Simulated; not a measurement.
## CH₆BClSn: geometry relaxation (part 2 of 2)

CH₆BClSn; RKS PBE-D4/def2-SVP. The geometry: force-field start.

Geometry of the input (Å):
```
Cl -1.8848  2.1593  -1.0533
B  -1.2943  0.9577  0.1342
C  0.2391  0.7544  0.3024
Sn 0.8589  -1.2525  -0.2026
H  -2.0465  0.3015  0.7469
H  0.5497  0.9616  1.3714
H  0.8542  1.4534  -0.3392
H  0.3841  -1.5439  -1.8738
H  -0.0867  -2.3478  0.8845
H  2.5094  -1.4949  0.0325
```

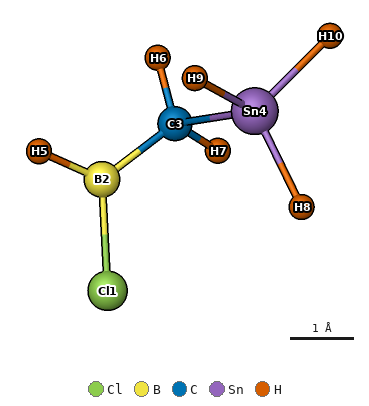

**Figure 1.** The geometry at step 14 of the log (ball-and-stick view, seen at a tilt; atoms are numbered from 1 in the order of the input).

## Trajectory as extended XYZ, continued
```
10
Properties=species:S:1:pos:R:3:forces:R:3 step=6 energy=-20152.28908
Cl   -1.8862    1.7493   -1.3203    0.0724  -0.0690   0.1120
B    -1.2322    0.9898    0.1482   -0.1148  -0.0708  -0.0102
C     0.2738    0.8409    0.3862    0.0418  -0.0178  -0.0460
Sn    0.7552   -1.2326   -0.2473   -0.0022   0.0802  -0.0171
H    -2.0485    0.5289    0.9296   -0.0038   0.0697  -0.0787
H     0.5577    0.8034    1.4553    0.0180   0.0179   0.0675
H     0.9538    1.4952   -0.1904    0.0141   0.0072  -0.0426
H     0.3324   -1.4911   -1.8986   -0.0098   0.0222  -0.0047
H    -0.0848   -2.3368    0.7735   -0.0148  -0.0305   0.0196
H     2.4620   -1.3982   -0.0333   -0.0008  -0.0091   0.0002
10
Properties=species:S:1:pos:R:3:forces:R:3 step=7 energy=-20152.29329
Cl   -1.8627    1.6701   -1.3536    0.0536  -0.0555   0.1170
B    -1.2230    0.9773    0.1554   -0.1183  -0.0172  -0.0450
C     0.2825    0.8494    0.4045    0.0033  -0.0146   0.0503
Sn    0.7428   -1.2188   -0.2497    0.0273  -0.0127   0.0067
H    -2.0485    0.5433    0.9418    0.0175   0.0568  -0.0686
H     0.5687    0.8200    1.4753    0.0108   0.0087  -0.0182
H     0.9601    1.4942   -0.1846    0.0159   0.0249  -0.0348
H     0.3095   -1.4475   -1.9025   -0.0046   0.0205  -0.0010
H    -0.0954   -2.3405    0.7582   -0.0051  -0.0008  -0.0004
H     2.4492   -1.3987   -0.0418   -0.0004  -0.0101  -0.0060
10
Properties=species:S:1:pos:R:3:forces:R:3 step=8 energy=-20152.29488
Cl   -1.8524    1.6288   -1.3682    0.0374  -0.0395   0.0989
B    -1.2218    0.9717    0.1599   -0.0807   0.0038  -0.0606
C     0.2843    0.8523    0.4131    0.0013  -0.0250   0.0560
Sn    0.7427   -1.2151   -0.2472    0.0195  -0.0170  -0.0041
H    -2.0536    0.5572    0.9482    0.0184   0.0383  -0.0419
H     0.5748    0.8305    1.4830    0.0067   0.0110  -0.0264
H     0.9589    1.4924   -0.1856    0.0048   0.0217  -0.0186
H     0.3019   -1.4154   -1.9016    0.0000   0.0056  -0.0013
H    -0.1004   -2.3434    0.7496   -0.0020   0.0024  -0.0021
H     2.4488   -1.4102   -0.0481   -0.0055  -0.0013   0.0002
10
Properties=species:S:1:pos:R:3:forces:R:3 step=9 energy=-20152.29597
Cl   -1.8531    1.6107   -1.3632   -0.0113   0.0060  -0.0194
B    -1.2263    0.9716    0.1669    0.0012  -0.0190   0.0415
C     0.2826    0.8454    0.4133   -0.0270   0.0104  -0.0039
Sn    0.7482   -1.2188   -0.2489    0.0052   0.0032  -0.0001
H    -2.0613    0.5845    0.9637    0.0158   0.0100  -0.0153
H     0.5846    0.8392    1.4790    0.0024  -0.0048   0.0079
H     0.9440    1.4895   -0.1972    0.0137  -0.0020  -0.0097
H     0.3208   -1.4036   -1.9091    0.0020  -0.0006   0.0033
H    -0.1079   -2.3497    0.7340   -0.0011  -0.0009  -0.0053
H     2.4514   -1.4200   -0.0354   -0.0009  -0.0022   0.0010
10
Properties=species:S:1:pos:R:3:forces:R:3 step=10 energy=-20152.29624
Cl   -1.8660    1.5993   -1.3592   -0.0040  -0.0028  -0.0054
B    -1.2283    0.9723    0.1724    0.0227   0.0124  -0.0061
C     0.2818    0.8473    0.4098    0.0053  -0.0038   0.0002
Sn    0.7489   -1.2181   -0.2489   -0.0008  -0.0062  -0.0045
H    -2.0563    0.5959    0.9782   -0.0166  -0.0084   0.0127
H     0.5895    0.8443    1.4741    0.0029   0.0006  -0.0009
H     0.9440    1.4845   -0.2080   -0.0086   0.0008   0.0021
H     0.3394   -1.3969   -1.9142    0.0022   0.0014   0.0002
H    -0.1190   -2.3550    0.7168   -0.0024   0.0051  -0.0008
H     2.4491   -1.4249   -0.0179   -0.0009   0.0009   0.0025
10
Properties=species:S:1:pos:R:3:forces:R:3 step=11 energy=-20152.29642
Cl   -1.8830    1.5660   -1.3546   -0.0001   0.0029   0.0104
B    -1.2290    0.9724    0.1846    0.0427  -0.0093  -0.0572
C     0.2835    0.8483    0.4057    0.0319   0.0129  -0.0003
Sn    0.7497   -1.2175   -0.2534   -0.0184   0.0031   0.0064
H    -2.0481    0.6088    1.0033   -0.0355  -0.0062   0.0388
H     0.6045    0.8513    1.4665    0.0000   0.0046  -0.0146
H     0.9404    1.4797   -0.2249   -0.0271  -0.0004   0.0193
H     0.3706   -1.3791   -1.9280    0.0059  -0.0036   0.0089
H    -0.1499   -2.3483    0.6916    0.0105   0.0021  -0.0121
H     2.4444   -1.4327    0.0123   -0.0100  -0.0061   0.0005
10
Properties=species:S:1:pos:R:3:forces:R:3 step=12 energy=-20152.29683
Cl   -1.9052    1.5280   -1.3466    0.0098  -0.0110   0.0342
B    -1.2300    0.9682    0.1981    0.0337   0.0263  -0.0647
C     0.2863    0.8532    0.4003    0.0443   0.0214  -0.0048
Sn    0.7497   -1.2136   -0.2579   -0.0059  -0.0298   0.0031
H    -2.0385    0.6277    1.0372   -0.0271  -0.0173   0.0293
H     0.6241    0.8661    1.4562   -0.0116   0.0044  -0.0331
H     0.9305    1.4839   -0.2457   -0.0399  -0.0217   0.0324
H     0.4143   -1.3636   -1.9441    0.0060   0.0046   0.0246
H    -0.1831   -2.3470    0.6539    0.0140   0.0189  -0.0189
H     2.4349   -1.4542    0.0516   -0.0233   0.0043  -0.0021
10
Properties=species:S:1:pos:R:3:forces:R:3 step=13 energy=-20152.29718
Cl   -1.9199    1.5134   -1.3378    0.0113  -0.0094   0.0322
B    -1.2291    0.9665    0.2044    0.0126   0.0106  -0.0372
C     0.2893    0.8561    0.3938    0.0340   0.0284   0.0049
Sn    0.7500   -1.2134   -0.2571   -0.0011  -0.0260  -0.0119
H    -2.0301    0.6289    1.0538   -0.0070  -0.0078   0.0088
H     0.6365    0.8760    1.4466   -0.0155   0.0051  -0.0312
H     0.9243    1.4877   -0.2601   -0.0304  -0.0313   0.0260
H     0.4387   -1.3544   -1.9487    0.0088   0.0033   0.0217
H    -0.2058   -2.3466    0.6308    0.0167   0.0238  -0.0116
H     2.4291   -1.4654    0.0774   -0.0293   0.0033  -0.0018
10
Properties=species:S:1:pos:R:3:forces:R:3 step=14 energy=-20152.29761
Cl   -1.9550    1.4914   -1.3136    0.0189  -0.0183   0.0335
B    -1.2276    0.9594    0.2172   -0.0314   0.0082   0.0210
C     0.2951    0.8620    0.3784    0.0109   0.0347   0.0115
Sn    0.7486   -1.2123   -0.2616    0.0279  -0.0237  -0.0018
H    -2.0099    0.6223    1.0883    0.0349   0.0084  -0.0423
H     0.6611    0.8969    1.4244   -0.0170  -0.0064  -0.0337
H     0.9121    1.4922   -0.2930   -0.0176  -0.0277   0.0137
H     0.5004   -1.3363   -1.9654    0.0013  -0.0041   0.0334
H    -0.2519   -2.3328    0.5923    0.0107   0.0207  -0.0245
H     2.4103   -1.4939    0.1360   -0.0386   0.0083  -0.0108
10
Properties=species:S:1:pos:R:3:forces:R:3 step=15 energy=-20152.29777
Cl   -1.9695    1.4754   -1.3028    0.0211  -0.0086   0.0378
B    -1.2258    0.9594    0.2258   -0.0423  -0.0380   0.0096
C     0.2986    0.8683    0.3740    0.0054   0.0383   0.0097
Sn    0.7498   -1.2077   -0.2618    0.0098  -0.0406  -0.0102
H    -1.9989    0.6149    1.1028    0.0403   0.0303  -0.0423
H     0.6730    0.9097    1.4166   -0.0105  -0.0094  -0.0310
H     0.9080    1.4955   -0.3064   -0.0109  -0.0137   0.0114
H     0.5247   -1.3387   -1.9679    0.0075   0.0158   0.0222
H    -0.2794   -2.3237    0.5625    0.0168   0.0174  -0.0025
H     2.4025   -1.5042    0.1602   -0.0371   0.0085  -0.0048
10
Properties=species:S:1:pos:R:3:forces:R:3 step=16 energy=-20152.29811
Cl   -1.9739    1.4662   -1.2998    0.0175  -0.0136   0.0317
B    -1.2248    0.9550    0.2277   -0.0160  -0.0006  -0.0020
C     0.3001    0.8678    0.3711   -0.0064   0.0226   0.0128
Sn    0.7497   -1.2096   -0.2617   -0.0065  -0.0105  -0.0091
H    -1.9938    0.6176    1.1092    0.0208   0.0108  -0.0237
H     0.6779    0.9104    1.4122   -0.0080  -0.0026  -0.0232
H     0.9069    1.4929   -0.3131   -0.0093  -0.0101   0.0088
H     0.5325   -1.3274   -1.9687    0.0094   0.0013   0.0103
H    -0.2898   -2.3206    0.5550    0.0185   0.0081  -0.0028
H     2.3982   -1.5035    0.1712   -0.0202  -0.0055  -0.0029
10
Properties=species:S:1:pos:R:3:forces:R:3 step=17 energy=-20152.29834
Cl   -1.9853    1.4497   -1.2930    0.0127  -0.0108   0.0256
B    -1.2247    0.9538    0.2337    0.0055   0.0124  -0.0280
C     0.3012    0.8723    0.3664   -0.0128  -0.0003   0.0177
Sn    0.7464   -1.2077   -0.2631   -0.0018  -0.0053  -0.0070
H    -1.9855    0.6226    1.1222   -0.0027  -0.0012   0.0038
H     0.6864    0.9172    1.4041   -0.0017   0.0061  -0.0096
H     0.9024    1.4940   -0.3250   -0.0035  -0.0043   0.0027
H     0.5573   -1.3137   -1.9729   -0.0038  -0.0070  -0.0021
H    -0.2991   -2.3210    0.5406   -0.0056   0.0082  -0.0076
H     2.3840   -1.5184    0.1901    0.0138   0.0021   0.0044
10
Properties=species:S:1:pos:R:3:forces:R:3 step=18 energy=-20152.29854
Cl   -1.9982    1.4344   -1.2832    0.0142  -0.0120   0.0271
B    -1.2233    0.9504    0.2405    0.0068   0.0140  -0.0287
C     0.3039    0.8755    0.3615   -0.0201  -0.0023   0.0123
Sn    0.7467   -1.2063   -0.2655   -0.0046  -0.0047  -0.0015
H    -1.9756    0.6209    1.1369   -0.0018   0.0003   0.0023
H     0.6971    0.9258    1.3958    0.0010   0.0035  -0.0088
H     0.8978    1.4953   -0.3378   -0.0026   0.0003   0.0024
H     0.5814   -1.3084   -1.9784   -0.0006  -0.0046   0.0030
H    -0.3220   -2.3117    0.5191    0.0025   0.0063  -0.0089
H     2.3753   -1.5270    0.2141    0.0052  -0.0010   0.0007
10
Properties=species:S:1:pos:R:3:forces:R:3 step=19 energy=-20152.29867
Cl   -2.0244    1.3995   -1.2640    0.0206  -0.0149   0.0377
B    -1.2208    0.9446    0.2548    0.0117   0.0182  -0.0405
C     0.3090    0.8832    0.3517   -0.0298  -0.0082   0.0055
Sn    0.7462   -1.2028   -0.2691   -0.0032  -0.0162   0.0012
H    -1.9555    0.6216    1.1678   -0.0037   0.0017   0.0026
H     0.7188    0.9445    1.3787    0.0037   0.0029  -0.0099
H     0.8878    1.4986   -0.3640   -0.0045   0.0025   0.0059
H     0.6320   -1.2954   -1.9879    0.0025  -0.0007   0.0185
H    -0.3657   -2.2971    0.4730    0.0200   0.0143  -0.0142
H     2.3557   -1.5479    0.2619   -0.0173   0.0004  -0.0067
10
Properties=species:S:1:pos:R:3:forces:R:3 step=20 energy=-20152.29876
Cl   -2.0218    1.3994   -1.2661    0.0159  -0.0113   0.0303
B    -1.2211    0.9457    0.2542    0.0100   0.0143  -0.0378
C     0.3082    0.8826    0.3530   -0.0226  -0.0098   0.0054
Sn    0.7461   -1.2029   -0.2687   -0.0013  -0.0074  -0.0027
H    -1.9573    0.6247    1.1664   -0.0060   0.0003   0.0062
H     0.7171    0.9434    1.3804    0.0043   0.0033  -0.0060
H     0.8882    1.4982   -0.3615   -0.0027   0.0025   0.0033
H     0.6282   -1.2961   -1.9866    0.0017   0.0003   0.0105
H    -0.3612   -2.2993    0.4746    0.0091   0.0074  -0.0066
H     2.3566   -1.5469    0.2574   -0.0083   0.0004  -0.0027
10
Properties=species:S:1:pos:R:3:forces:R:3 step=21 energy=-20152.29886
Cl   -2.0268    1.3847   -1.2626    0.0084  -0.0052   0.0189
B    -1.2207    0.9455    0.2585    0.0069   0.0079  -0.0328
C     0.3086    0.8839    0.3516   -0.0096  -0.0116   0.0031
Sn    0.7456   -1.2023   -0.2699    0.0028   0.0054  -0.0045
H    -1.9533    0.6321    1.1759   -0.0091  -0.0014   0.0105
H     0.7222    0.9480    1.3766    0.0051   0.0033  -0.0006
H     0.8849    1.4981   -0.3670   -0.0013   0.0025   0.0007
H     0.6414   -1.2907   -1.9884    0.0004   0.0008   0.0030
H    -0.3691   -2.2976    0.4606   -0.0036  -0.0021   0.0014
H     2.3502   -1.5531    0.2677    0.0000   0.0005   0.0004
10
Properties=species:S:1:pos:R:3:forces:R:3 step=22 energy=-20152.29890
Cl   -2.0341    1.3697   -1.2569    0.0038  -0.0043   0.0096
B    -1.2201    0.9437    0.2633   -0.0011   0.0133  -0.0157
C     0.3095    0.8852    0.3491    0.0009  -0.0101   0.0011
Sn    0.7456   -1.2017   -0.2713    0.0063   0.0085  -0.0039
H    -1.9480    0.6390    1.1877   -0.0051  -0.0049   0.0043
H     0.7291    0.9543    1.3713    0.0027   0.0013   0.0004
H     0.8805    1.4980   -0.3750   -0.0015   0.0002  -0.0005
H     0.6586   -1.2843   -1.9908    0.0001   0.0001   0.0006
H    -0.3810   -2.2948    0.4436   -0.0058  -0.0043   0.0034
H     2.3431   -1.5603    0.2820   -0.0005   0.0002   0.0005
```

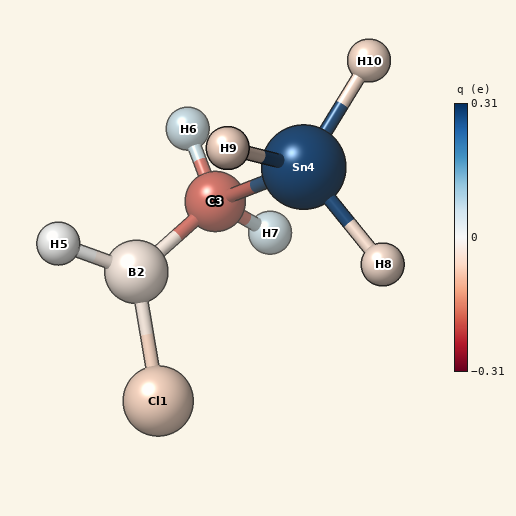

**Figure 2.** Mulliken charges, as the colour of each atom (ball-and-stick view, seen at a tilt; atoms are numbered from 1 in the order of the input). By element: Cl −0.07, B −0.03, C −0.20, Sn +0.30 and H −0.06 to +0.08 e.

Run time: the run behind this (10 atoms in its input) needed 25 s of wall time on 4 threads of Arm Neoverse V1. Launch command: `dft run in.yaml --threads 4 --pin off --events-out ev --progress --plain --max-ram 10444MiB`. The host was shared with other jobs. The program was a development build.
